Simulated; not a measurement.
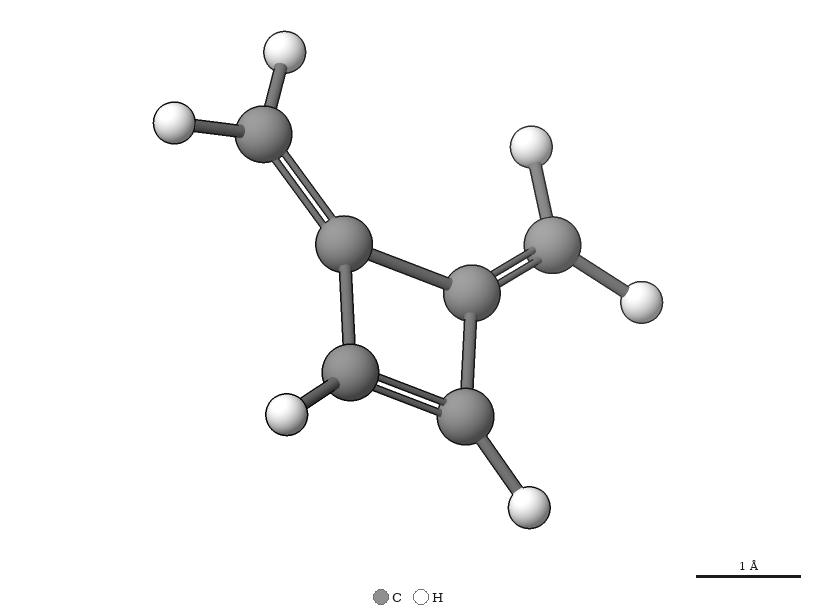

Starting geometry of the run.

The calculation was set up as follows.

```yaml
crystal:
  periodic: [false, false, false]
  atoms:
    - {symbol: C, position_ang: [0.267835, -1.893166, 0.378437]}
    - {symbol: C, position_ang: [0.381535, -0.575317, 0.299569]}
    - {symbol: C, position_ang: [1.324233, 0.458180, 0.763373]}
    - {symbol: C, position_ang: [0.604345, 1.462179, 0.207528]}
    - {symbol: C, position_ang: [-0.417560, 0.539366, -0.317855]}
    - {symbol: C, position_ang: [-1.538880, 0.627502, -1.018386]}
    - {symbol: H, position_ang: [1.004658, -2.492726, 0.899653]}
    - {symbol: H, position_ang: [-0.568449, -2.409144, -0.077858]}
    - {symbol: H, position_ang: [2.243357, 0.420868, 1.333046]}
    - {symbol: H, position_ang: [0.726410, 2.536305, 0.162138]}
    - {symbol: H, position_ang: [-1.917441, 1.583876, -1.359089]}
    - {symbol: H, position_ang: [-2.110052, -0.257925, -1.270545]}
basis:
  gaussian: {orbitals: "6-31G*"}
hamiltonian: {xc: {name: r2SCAN}}
md: {timestep: 1 fs, n_steps: 50, ensemble: nvt_langevin, temperature: 1500, initial_velocities: maxwell_boltzmann, friction: 0.01, seed: 413}
```

It was started with:

```sh
dft run in.yaml --threads 4 --pin off --events-out ev --progress --plain --max-ram 10444MiB
```

What the program printed (its end):

```
mean field -6311.26116960 eV, -231.9345700562 hartree, gradient 8.6e-6 eV, S^2 0.000000; 1 other end points of the search recorded, 0 dependent functions left out
the calculation of the forces begins
reference -6311.26117671 eV, -231.9345703177 hartree; 21, 21 occupied and 81, 81 virtual orbitals, 1242 factors
md step    50: t =    50.00 fs  T =   540.0 K  F+E_penalty+E_count = -6311.26116960 eV  E_kin = 0.837671 eV  (56 SCF iters)
Total energy: -6311.26117671 eV, -231.9345703177 hartree
Atom 0 at     0.290547    -1.727181     1.012614 Å, force     2.380500     0.023553     1.776870 eV/Å
Atom 1 at     0.523360    -0.587976     0.323511 Å, force    -1.269907    -2.966727     2.128070 eV/Å
Atom 2 at     1.428674     0.526799     0.442162 Å, force     0.130030     0.128456    -0.284358 eV/Å
Atom 3 at     0.421511     1.363055    -0.087900 Å, force     2.408498    -2.649972     0.220517 eV/Å
Atom 4 at    -0.479472     0.233749    -0.320368 Å, force    -2.231485     1.243389    -1.108090 eV/Å
Atom 5 at    -1.741152     0.258535    -0.837304 Å, force     2.478534    -2.121846     1.770456 eV/Å
Atom 6 at     1.030168    -2.078983     1.838116 Å, force    -1.102470     0.395298    -1.686940 eV/Å
Atom 7 at    -0.667810    -2.200344     1.029307 Å, force    -0.538107    -0.426162    -0.374371 eV/Å
Atom 8 at     2.475759     0.415147     0.838287 Å, force    -1.063658     1.052482    -0.457099 eV/Å
Atom 9 at     0.522648     2.198341    -0.662570 Å, force    -0.051355     3.217720    -0.827241 eV/Å
Atom 10 at    -2.139650     1.151250    -1.045585 Å, force    -1.014422     4.026808    -1.118379 eV/Å
Atom 11 at    -2.562743    -0.404283    -0.790541 Å, force    -0.126158    -1.922998    -0.039435 eV/Å
Dipole moment:     0.060692     0.056866     0.080726 e Å
```

The run converged.

Timing: the calculation behind this (12 atoms in its input) took 44 s of wall time on 4 threads of Intel Xeon 6975P-C. The host was shared, and the program was a development build.
